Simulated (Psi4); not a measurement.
# CHF2O: single-point calculation

- system: CHF2O, multiplicity 2
- method: CISD/3-21G, ROHF (Psi4 1.11)

The run did not end well. The geometry comes from this level: GFN2-xTB.

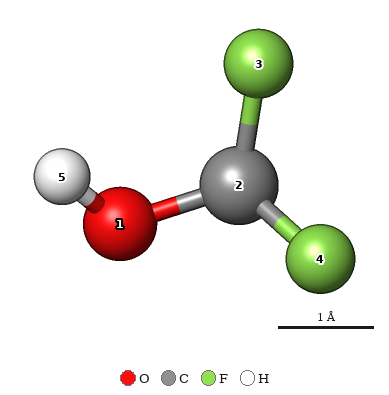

Figure 1. The structure (ball-and-stick view, seen on its broad side; atoms are numbered from 1 in the order of the input).

Input (job.dat)
```
memory 1.6 GB

molecule geom {
  0 2
  O     -0.219730     0.891390    -0.426260
  C      0.113490    -0.378530    -0.328810
  F      1.066290    -0.680990     0.569830
  F     -0.899720    -1.252730    -0.190070
  H     -0.060340     1.420850     0.375310
  symmetry c1
}

set {
  reference rohf
  scf_type pk
  num_roots 4
  calc_s_squared true
}

e, wfn = energy("cisd/3-21G", return_wfn=True)
```

Run on 1 thread of Intel Xeon (Sapphire Rapids), 64 GiB of memory available, shared host.

Launch command:
```bash
psi4 job.dat job.out -n 1
```

Log
```
Psi4 1.11 release

   => Loading Basis Set <=

    Name: 3-21G
    Role: ORBITAL
    Keyword: BASIS

         ---------------------------------------------------------
                                   SCF
                             ROHF Reference
                        1 Threads,   1525 MiB Core
         ---------------------------------------------------------

  ==> Geometry <==

    Molecular point group: c1
    Full point group: C1

    Geometry (in Angstrom), charge = 0, multiplicity = 2:

       Center              X                  Y                   Z               Mass
    ------------   -----------------  -----------------  -----------------  -----------------
         O           -0.233925159820     1.273337021443    -0.378936815021    15.994914619570
         C            0.099294840180     0.003417021443    -0.281486815021    12.000000000000
         F            1.052094840180    -0.299042978557     0.617153184979    18.998403162730
         F           -0.913915159820    -0.870782978557    -0.142746815021    18.998403162730
         H           -0.074535159820     1.802797021443     0.422633184979     1.007825032230

  Running in c1 symmetry.

  Rotational constants: A =      0.35914  B =      0.34336  C =      0.18227 [cm^-1]
  Rotational constants: A =  10766.81548  B =  10293.55725  C =   5464.22442 [MHz]
  Nuclear repulsion =  124.745774101078439

  Charge       = 0
  Multiplicity = 2
  Electrons    = 33
  Nalpha       = 17
  Nbeta        = 16

  ==> Algorithm <==

  SCF Algorithm Type is PK.
  DIIS enabled.
  MOM disabled.
  Fractional occupation disabled.
  Guess Type is SAD.
  Energy threshold   = 1.00e-08
  Density threshold  = 1.00e-08
  Integral threshold = 1.00e-12

  ==> Primary Basis <==

  Basis Set: 3-21G
    Blend: 3-21G
    Number of shells: 22
    Number of basis functions: 38
    Number of Cartesian functions: 38
    Spherical Harmonics?: false
    Max angular momentum: 1

  ==> Integral Setup <==

  Using in-core PK algorithm.
   Calculation information:
      Number of atoms:                   5
      Number of AO shells:              22
      Number of primitives:             39
      Number of atomic orbitals:        38
      Number of basis functions:        38

      Integral cutoff                 1.00e-12
      Number of threads:                 1

  Performing in-core PK
  Using 549822 doubles for integral storage.
  We computed 27935 shell quartets total.
  Whereas there are 32131 unique shell quartets.

  ==> DiskJK: Disk-Based J/K Matrices <==

    J tasked:                  Yes
    K tasked:                  Yes
    wK tasked:                  No
    Memory [MiB]:             1144
    Schwarz Cutoff:          1E-12

  Minimum eigenvalue in the overlap matrix is 3.9151011319E-02.
  Reciprocal condition number of the overlap matrix is 1.1846430593E-02.
    Using symmetric orthogonalization.

  ==> Pre-Iterations <==

  SCF Guess: Superposition of Atomic Densities via on-the-fly atomic UHF (no occupation information).

   -------------------------
    Irrep   Nso     Nmo
   -------------------------
     A         38      38
   -------------------------
    Total      38      38
   -------------------------

  ==> Iterations <==

                        Total Energy        Delta E     RMS |[F,P]|

   @ROHF iter SAD:  -309.73081788692701   -3.09731e+02   0.00000e+00
   @ROHF iter   1:  -310.33700185704788   -6.06184e-01   8.65148e-03 DIIS
   @ROHF iter   2:  -310.40765602303935   -7.06542e-02   5.06270e-03 DIIS
   @ROHF iter   3:  -310.43128282637707   -2.36268e-02   7.19728e-04 DIIS
   @ROHF iter   4:  -310.43241939150204   -1.13657e-03   1.37795e-04 DIIS
   @ROHF iter   5:  -310.43247078826522   -5.13968e-05   4.66122e-05 DIIS
   @ROHF iter   6:  -310.43247431609888   -3.52783e-06   1.55576e-05 DIIS
   @ROHF iter   7:  -310.43247473636205   -4.20263e-07   3.34071e-06 DIIS
   @ROHF iter   8:  -310.43247476203635   -2.56743e-08   7.28184e-07 DIIS
   @ROHF iter   9:  -310.43247476354941   -1.51306e-09   1.65162e-07 DIIS
   @ROHF iter  10:  -310.43247476363086   -8.14566e-11   5.15322e-08 DIIS
   @ROHF iter  11:  -310.43247476363678   -5.91172e-12   1.73978e-08 DIIS
   @ROHF iter  12:  -310.43247476363780   -1.02318e-12   4.91916e-09 DIIS
  Energy and wave function converged.

  ==> Post-Iterations <==

    Orbital Energies [Eh]
    ---------------------

    Doubly Occupied:

       1A    -26.209955     2A    -26.196319     3A    -20.532592
       4A    -11.412914     5A     -1.687401     6A     -1.612989
       7A     -1.458224     8A     -0.913117     9A     -0.816030
      10A     -0.774750    11A     -0.745287    12A     -0.682871
      13A     -0.661865    14A     -0.632613    15A     -0.595545
      16A     -0.567646

    Singly Occupied:

      17A     -0.138234

    Virtual:

      18A      0.239534    19A      0.409364    20A      0.436855
      21A      0.539568    22A      0.903022    23A      0.921814
      24A      0.929684    25A      1.168778    26A      1.316679
      27A      1.793031    28A      1.854130    29A      2.057658
      30A      2.222429    31A      2.281435    32A      2.359228
      33A      2.377679    34A      2.436563    35A      2.465691
      36A      3.397832    37A      3.912432    38A      4.242310

    Final Occupation by Irrep:
              A
    DOCC [    16 ]
    SOCC [     1 ]
    NA   [    17 ]
    NB   [    16 ]

  @ROHF Final Energy:  -310.43247476363780

   => Energetics <=

    Nuclear Repulsion Energy =            124.7457741010784389
    One-Electron Energy =                -678.9115300528078478
    Two-Electron Energy =                 243.7332811880916381
    Total Energy =                       -310.4324747636377424

Computation Completed

Properties will be evaluated at   0.000000,   0.000000,   0.000000 [a0]

Properties computed using the SCF density matrix

 Multipole Moments:

 ------------------------------------------------------------------------------------
     Multipole            Electronic (a.u.)      Nuclear  (a.u.)        Total (a.u.)
 ------------------------------------------------------------------------------------

 L = 1.  Multiply by 2.5417464519 to convert [e a0] to [Debye]
 Dipole X            :          0.3849920           -0.2013508            0.1836411
 Dipole Y            :         -2.0725482            2.7997459            0.7271977
 Dipole Z            :          0.5119286           -0.0531484            0.4587803
 Magnitude           :                                                    0.8792155

 ------------------------------------------------------------------------------------

	total time  =          0 seconds =       0.00 minutes
 MINTS: Wrapper to libmints.

   Calculation information:
      Number of threads:                 1
      Number of atoms:                   5
      Number of AO shells:              22
      Number of SO shells:              22
      Number of primitives:             39
      Number of atomic orbitals:        38
      Number of basis functions:        38

      Number of irreps:                  1
      Integral cutoff                 1.00e-12
      Number of functions per irrep: [  38 ]

 OEINTS: Overlap, kinetic, potential, dipole, and quadrupole integrals
         stored in file 35.

      Computing two-electron integrals...done
      Computed 248632 non-zero two-electron integrals.
        Stored in file 33.

         ---------------------------------------------------------
                          Configuration Interaction
                            (a 'D E T C I' module)

         ---------------------------------------------------------

Warning: iopen=0,opentype!=closed. Making iopen=1

   ==> Parameters <==

    EX LEVEL       =        2      H0 BLOCKSIZE  =     1000
    VAL EX LEVEL   =        0      H0 GUESS SIZE =     1000
    H0COUPLINGSIZE =        0      H0 COUPLING   =       NO
    MAXITER        =       24      NUM PRINT     =       20
    NUM ROOTS      =        4      ICORE         =        1
    PRINT LVL      =        1      FCI           =       NO
    R CONV         = 1.00e-04      MIXED         =      YES
    E CONV         = 1.00e-06      MIXED4        =      YES
    R4S            =       NO      REPL OTF      =       NO
    DIAG METHOD    =      SEM      FOLLOW ROOT   =        0
    PRECONDITIONER = DAVIDSON      UPDATE        = DAVIDSON
    S              =   0.5000      Ms0           =       NO
    GUESS VECTOR   =  H0BLOCK      OPENTYPE      = HIGHSPIN
    COLLAPSE SIZE  =        1      HD AVG        = EVANGELISTI
    MAX NUM VECS   =      100      REF SYM       =     AUTO
    IOPEN        =      YES

    EX ALLOW       =  1  1
    STATE AVERAGE  =  0(1.00)

   ==> CI Orbital and Space information <==

    RAS1 LVL      =       16      A RAS3 MAX    =        2
    RAS1 MIN      =       31      B RAS3 MAX    =        2
    A RAS1 LVL    =       16      RAS4 LVL      =       38
    A RAS1 MIN    =       15      A RAS4 MAX    =        0
    A RAS1 MAX    =       17      B RAS4 MAX    =        0
    B RAS1 LVL    =       16      RAS4 MAX      =        0
    B RAS1 MIN    =       14      A RAS34 MAX   =        2
    B RAS1 MAX    =       16      B RAS34 MAX   =        2
    RAS3 LVL      =       17      RAS34 MAX     =        2
    RAS3 MAX      =        2
   ------------------------------------
               Space    Total     A
   ------------------------------------
                 Nso       38    38
                 Nmo       38    38
               Ndocc       16    16
               Nsocc        1     1
   ------------------------------------
              CI Spaces
   ------------------------------------
        Dropped DOCC        0     0
                RAS1       17    17
                RAS2        0     0
                RAS3       21    21
                RAS4        0     0
      Active (total)       38    38
        Dropped UOCC        0     0
   ------------------------------------

   ==> Setting up CI strings <==

    There are 28918 alpha and 145673 beta strings
    The CI space requires 1656854 (1.66E+06) determinants and 6 blocks

   ==> Transforming CI integrals <==

	Presorting SO-basis two-electron integrals.
	Sorting File: SO Ints (nn|nn) nbuckets = 1
	Constructing frozen core operators
	Starting first half-transformation.
	Sorting half-transformed integrals.
	First half integral transformation complete.
	Starting second half-transformation.
	Two-electron integral transformation complete.

   ==> Starting CI iterations <==

    H0 Block Eigenvalue = -310.45017625

    Simultaneous Expansion Method (Block Davidson Method)
    Using 4 initial trial vectors

    Computed <S^2> vector 0 =    0.750000000000000

    Computed <S^2> vector 1 =    0.749999999999897

    Computed <S^2> vector 2 =    0.750000000000014

    Computed <S^2> vector 3 =    0.749999999999954

     Iter   Root       Total Energy       Delta E      C RMS
```

What the run reported

- outcome: stopped at the time limit
- wall time: 4.9 min
- peak memory: 0.58 GiB

What went wrong

The run was cut off by its time limit, so the output is incomplete.
